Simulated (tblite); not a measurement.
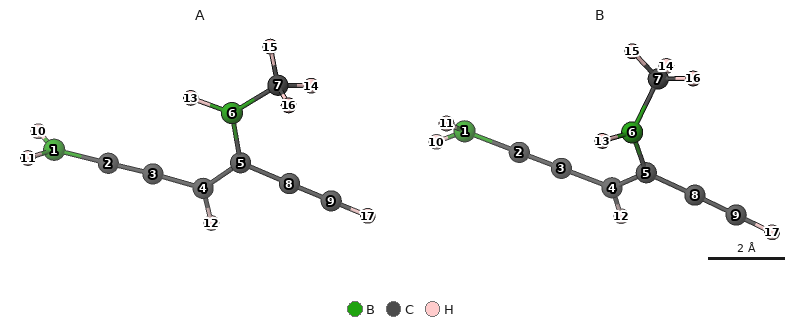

Two geometries of C7H8B2, drawn at one scale. One is the start of a relaxation, the other its converged end. The picture is a ball-and-stick view, seen at a tilt.

Method: tblite, GFN2-xTB geometry optimisation, gas phase. 

Which geometry has the lower energy?

Answer. Structure A is the relaxed one. The largest move after the best rigid fit is that of H13, 1.61 Å. Largest moves by element: H 1.61 Å, B 0.64 Å, C 0.59 Å. Among the contacts that change: B1–C2 1.558 → 1.486 Å, C3–C4 1.442 → 1.391 Å, C4–C5 1.317 → 1.362 Å, C7–H14 1.120 → 1.089 Å. Among the angles between lasting bonds that change: C7–B6–H13 116.2° → 121.7°, B6–C7–H16 113.7° → 108.7°, C2–B1–H11 114.6° → 119.5°. Groups turn about C5–B6 by about 60°. Over 145 geometry steps the energy falls by 49.3 kJ/mol.

The GFN2-xTB geometry optimisation behind this (17 atoms in its input) took 0.84 s on one thread of Arm Neoverse V2, with a peak memory of 0.18 GiB. The host was shared with other jobs, which can slow a run.
